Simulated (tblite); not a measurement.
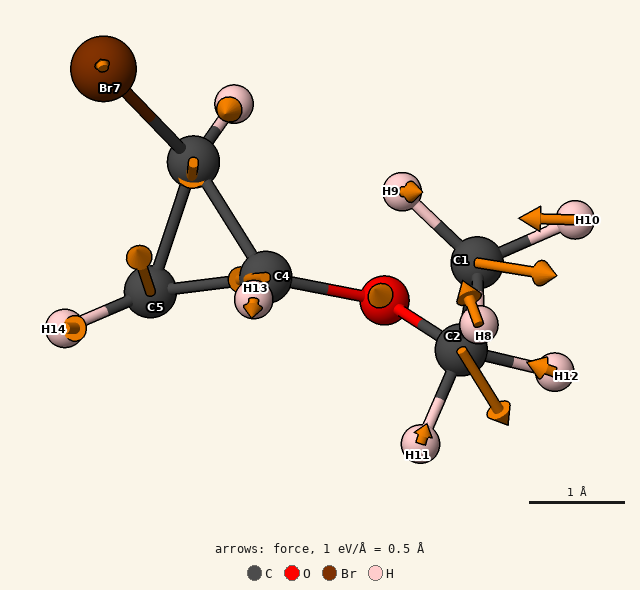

Starting geometry of C₅H₈BrO (multiplicity 2) with the computed forces as orange arrows. The picture is a ball-and-stick view, seen from a free direction.

All numbers below come from tblite, GFN2-xTB geometry optimisation, gas phase. 

What follows when this structure is relaxed?

Answer. It isn't relaxed: the largest force vector, on a C atom, is 2.58 eV/Å. The final displacements have little in common with the starting forces (cosine between the two patterns 0.17). The energy falls by 68.1 kJ/mol in 114 geometry steps. An H atom moves most after the best rigid fit: 1.14 Å. By element the largest moves are H 1.14 Å, O 0.49 Å, C 0.40 Å, Br 0.37 Å. Among the contacts that change: C–C 1.494 → 1.433 Å, C–C 1.513 → 1.464 Å, Br–C 1.935 → 1.975 Å, C–H 1.126 → 1.086 Å. Among the angles between lasting bonds that change: C–C–H 114.7° → 131.7°, C–C–H 116.2° → 133.1°, C–C–H 114.7° → 122.6°. Groups turn about C–C by about 45°, C–O by about 45°. The run took 2.2 s on 1 thread of Intel(R) Xeon(R) Processor @ 2.50GHz, on a shared host.
